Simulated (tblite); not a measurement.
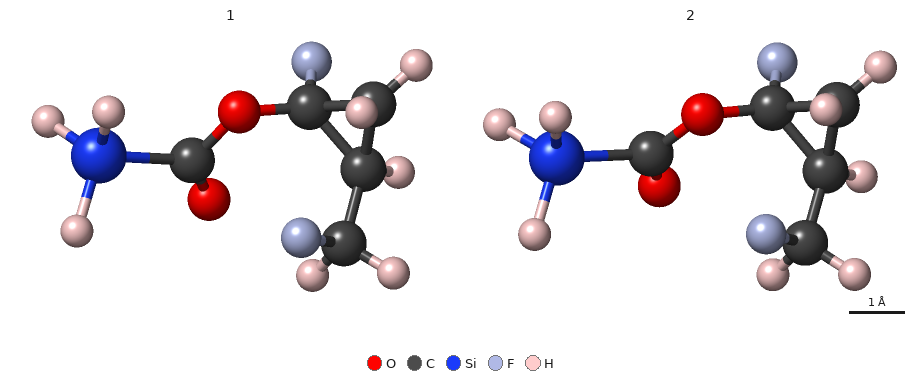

Two geometries of C₅H₈F₂O₂Si, drawn at one scale. One is the start of a relaxation, the other its converged end. Style: ball-and-stick. Shown face on.

All numbers below come from GFN2-xTB geometry optimisation, gas phase (tblite). 

### Which geometry has the lower energy?

Structure 1 is the relaxed one. The largest move after the best rigid fit is that of an O atom, 0.33 Å. Largest moves by element: O 0.33 Å, H 0.26 Å, C 0.13 Å, F 0.13 Å, Si 0.07 Å. Among the contacts that change: C–O 1.427 → 1.379 Å, H–Si 1.492 → 1.458 Å, C–C 1.479 → 1.511 Å, C–F 1.390 → 1.368 Å. Among the angles between lasting bonds that change: O–C–Si 117.6° → 127.2°, H–Si–H 106.3° → 113.2°, O–C–F 117.1° → 110.6°. The energy falls by 0.287 eV in 73 geometry steps.

The GFN2-xTB geometry optimisation behind this (18 atoms in its input) needed 0.59 s (wall time) on one thread of Arm Neoverse V1, with a peak memory of 0.18 GiB. The host was shared with other jobs.
